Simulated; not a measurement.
# Neighbours in SnPd₂, shell by shell

SnPd₂, cubic, space group Fm3̄m (No. 225), a = 6.039 Å. Cell and atoms were relaxed with LDA.

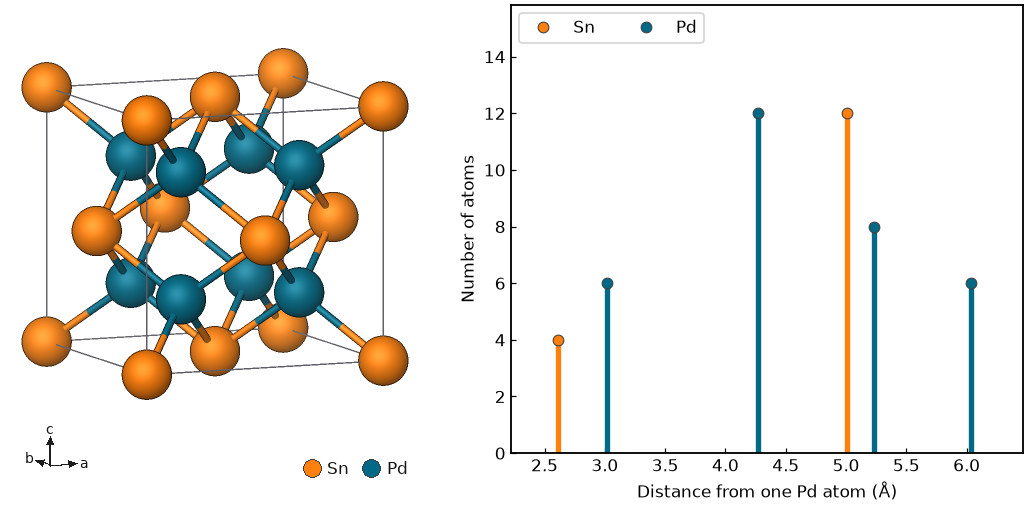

Counting outward from one Pd, the atoms come in shells: 4 Sn at 2.61 Å, 6 Pd at 3.02 Å, 12 Pd at 4.27 Å and 12 Sn at 5.01 Å. These are the distances at which a pair distribution function of the crystal peaks. The nearest other Pd atoms lie 3.02 Å away, 1.15 times as far as the first shell.

```
distance (Å)  element  atoms
       2.615       Sn      4
       3.020       Pd      6
       4.270       Pd     12
       5.007       Sn     12
       5.230       Pd      8
       6.039       Pd      6
```

This arrangement was built for the calculation; it isn't taken from a measured crystal.

Run time: 19 s on 2 threads of Intel Xeon Platinum 8375C at 2.90GHz (Ice Lake), shared host (cell relaxation, LDA, SnPd2, 3 atoms, k-mesh 12×12×12, cutoff 420 eV).
